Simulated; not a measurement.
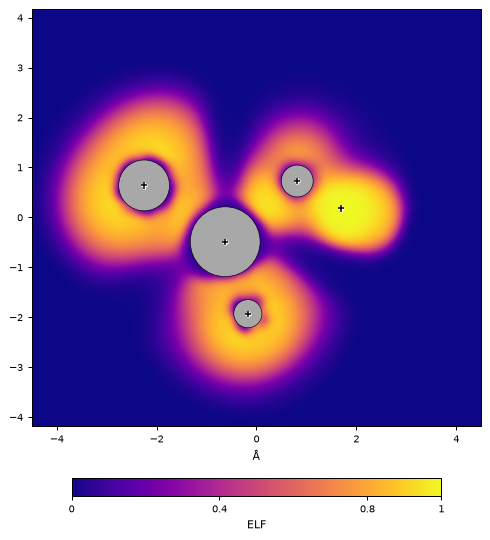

The electron localisation function on a plane through atoms (crosses mark nuclei in the plane; grey discs cover the cores).

Method: isolated molecule in a Gaussian basis; Kohn-Sham density functional theory, functional PBE0.

Candidates:
A. ClH₃NOSi (SMILES [NH3+][Si](=O)Cl) (charge +1)
B. C₃H₇GaO₂ (SMILES [CH3][Ga]([OH])[CH2]C=O)
C. BClH₄OSn (SMILES ClB[O][SnH3])

> Which candidate gave the map?

Candidate A: ClH₃NOSi on the plane of atoms Si4, N2 and H5, which holds Cl, N, O, Si and H. Si–O (1.51 Å): the ELF peaks at about 0.80 in the valence shell of O, 0.6 Å from its nucleus, and is about 0.55 at the midpoint. Si–N (1.89 Å): the ELF peaks at about 0.95 between the atoms: a shared but strongly polarised pair.

Time and hardware: 3 timed runs behind this (inputs of 7 to 13 atoms) took 19 to 27 s of wall time each, on 1 to 2 threads of Intel Xeon at 2.5 GHz (Skylake/Cascade Lake). The hosts were shared, so the times are rough. The program was a development build.
